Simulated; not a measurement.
**CH6BClOSi (SMILES CB(Cl)[SiH2]O): density, localisation and related maps**

Input

```
crystal:
  periodic: [false, false, false]
  atoms:
    - { symbol: C, position_ang: [-1.0684, -0.9022, 0.8324] }
    - { symbol: B, position_ang: [0.4095, -0.4883, 0.6181] }
    - { symbol: Cl, position_ang: [1.6916, -1.4114, 1.5112] }
    - { symbol: Si, position_ang: [0.9854, 0.9632, -0.59] }
    - { symbol: O, position_ang: [0.3663, 0.5822, -2.1898] }
    - { symbol: H, position_ang: [-1.664, 0.0411, 1.2103] }
    - { symbol: H, position_ang: [-1.5287, -1.1591, -0.1481] }
    - { symbol: H, position_ang: [-1.1729, -1.6779, 1.5352] }
    - { symbol: H, position_ang: [2.3784, 1.1145, -0.5529] }
    - { symbol: H, position_ang: [0.2997, 2.209, -0.1045] }
    - { symbol: H, position_ang: [-0.6315, 0.6718, -2.1014] }
basis:
  gaussian: { orbitals: def2-SVP }
hamiltonian:
  xc: pbe0
  dispersion: d4
relax:
  f_tol: 0.015
  max_steps: 40
output:
  orbitals: {}
```

Command:

```sh
dft run input.yaml --threads 2 --pin off --max-ram 3072MiB --backend cpu --events-out ev --progress --plain --runs-dir out
```

The fields are those of the run's last geometry, not of the input's.

These are results of RKS PBE0-D4/def2-SVP, not measurements.

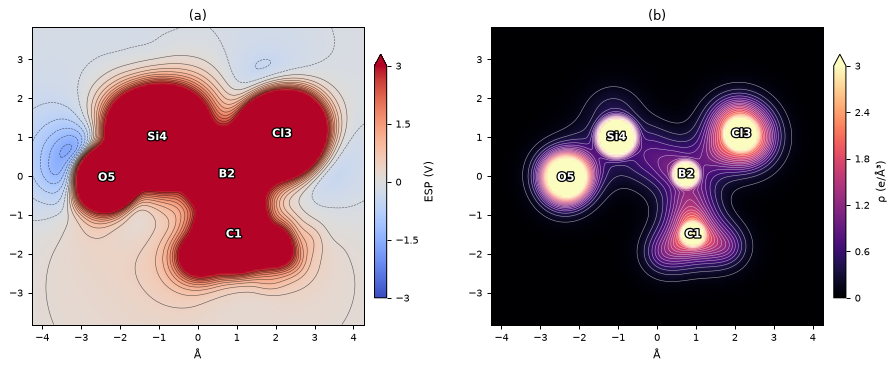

Figure 1. (a) molecular electrostatic potential; (b) total electron density on the plane of atoms Cl3, B2 and Si4.

### Read the bonding off the picture.

The plane passes through C, B, Cl, Si and O nuclei.
C–B (1.56 Å): ρ is about 1.4 e/Å³ halfway.
Si–O (1.68 Å): the density is about 1 e/Å³ at the midpoint.
B–Cl (1.77 Å): ρ is about 1.3 e/Å³ halfway.
Si–B (2.03 Å): the density is about 0.82 e/Å³ at the midpoint.
In this plane, outside the dense part of the molecule, the potential is most negative (−1.6 V) near O5.

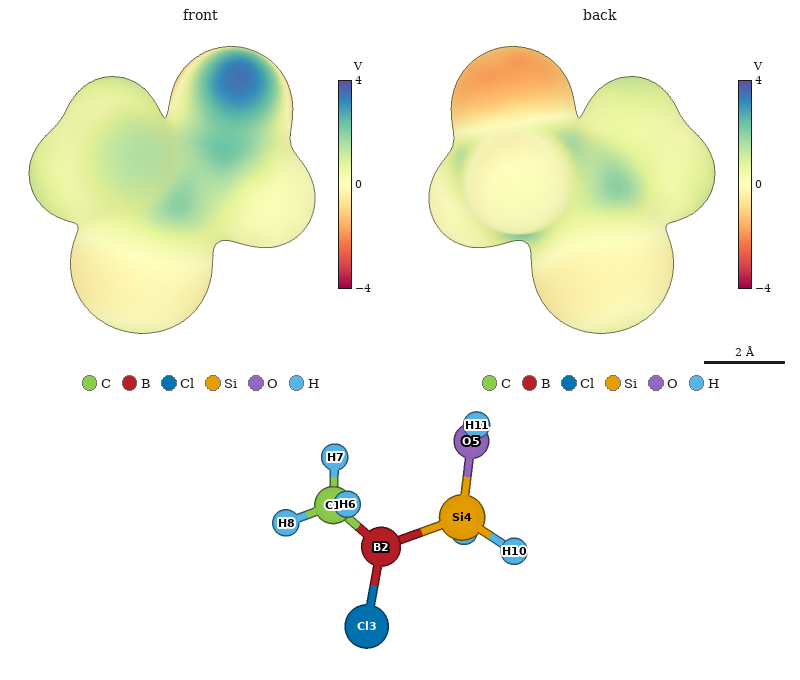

Figure 2. The molecular electrostatic potential painted on the density surface at 0.004 e/bohr³, seen from the front and from behind; the colour scale runs from red (negative) to blue (positive). The bare structure is drawn below in the same view.

### Where is the surface potential most negative and most positive?

The most negative region (about −1.7 V) lies over O5, the most positive (about +3.3 V) over H11. Cl3 shows a σ-hole: about +0.3 V at the tip opposite its bond, against about −0.3 V on its flanks. O5 is a likely acceptor of a hydrogen bond.

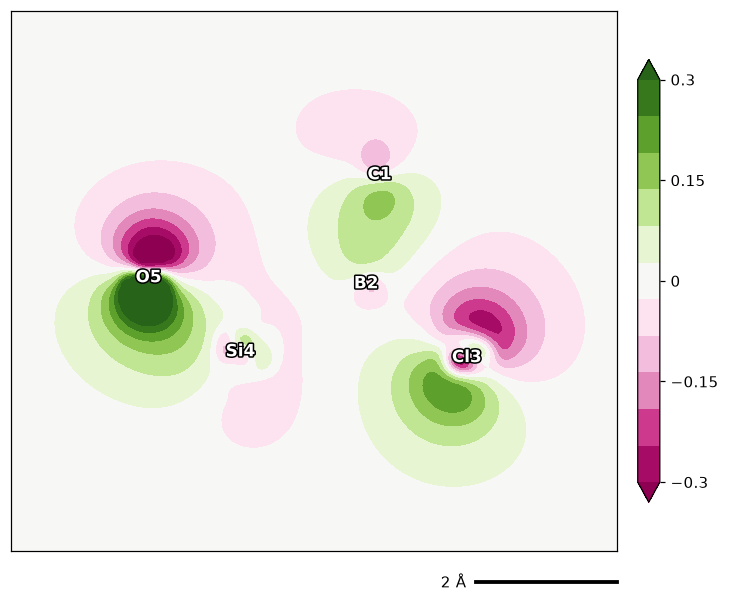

Figure 3. The HOMO−1 on the plane of atoms C1, B2 and Si4 (values in Å⁻³ᐟ²; the overall sign is arbitrary).

### What is the character of this orbital?

Its weight (Hirshfeld) is mainly on O5 (about 35 %), Si4 (about 20 %), H10 (about 20 %), Cl3 (about 15 %) and H9 (about 10 %). Its energy is −8.83 eV.

Run time: the PBE0-D4/def2-SVP relaxation behind this (11 atoms in its input) took 43 s (wall time) on 2 threads of Intel Xeon Platinum 8488C (Sapphire Rapids), with a peak memory of 0.27 GiB. The host was shared, and the program was a development build.
